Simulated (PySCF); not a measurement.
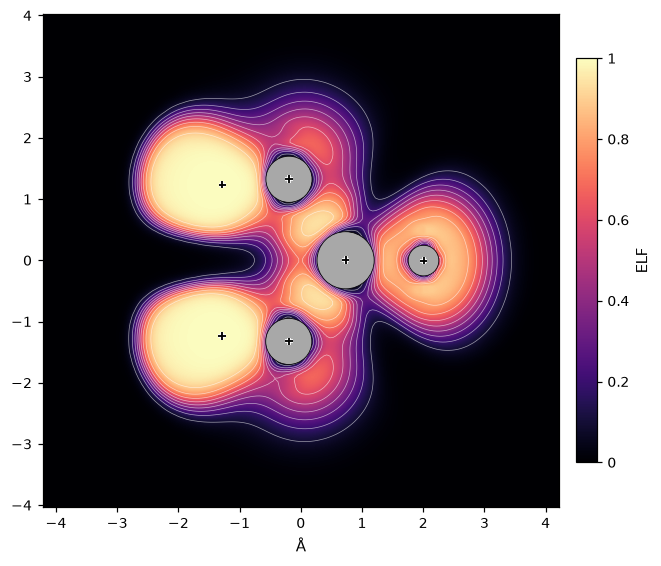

The ELF on a plane through atoms (crosses mark nuclei in the plane; grey discs cover the cores).

All numbers below come from DFT single point, gas phase, functional wB97X in PySCF 2.14.0, density-fitted response routines.

Candidates:
A. C3H9P (SMILES CP(C)C)
B. C3H6O2 (SMILES [CH2]C/[O+]=C\O) (charge +1, doublet)
C. C2H6BF (SMILES CB(C)[F+]) (charge +1, doublet)

Question: Which candidate gave the map?

Answer: Candidate C: C2H6BF on the plane of atoms C1, B2 and C3, which holds C, B, F and H. B–F (1.27 Å): the ELF peaks at about 0.85 between the atoms (a short, strongly polar bond). C–B (1.61 Å): the ELF peaks at about 0.95 between the atoms, as expected for a covalent bond.

Run times: 3 timed runs behind this (inputs of 10 to 13 atoms) needed 8.8 to 19 s of wall time each, on one thread of Arm Neoverse V1 or Intel Xeon 6975P-C. The hosts were shared, so the times are rough.
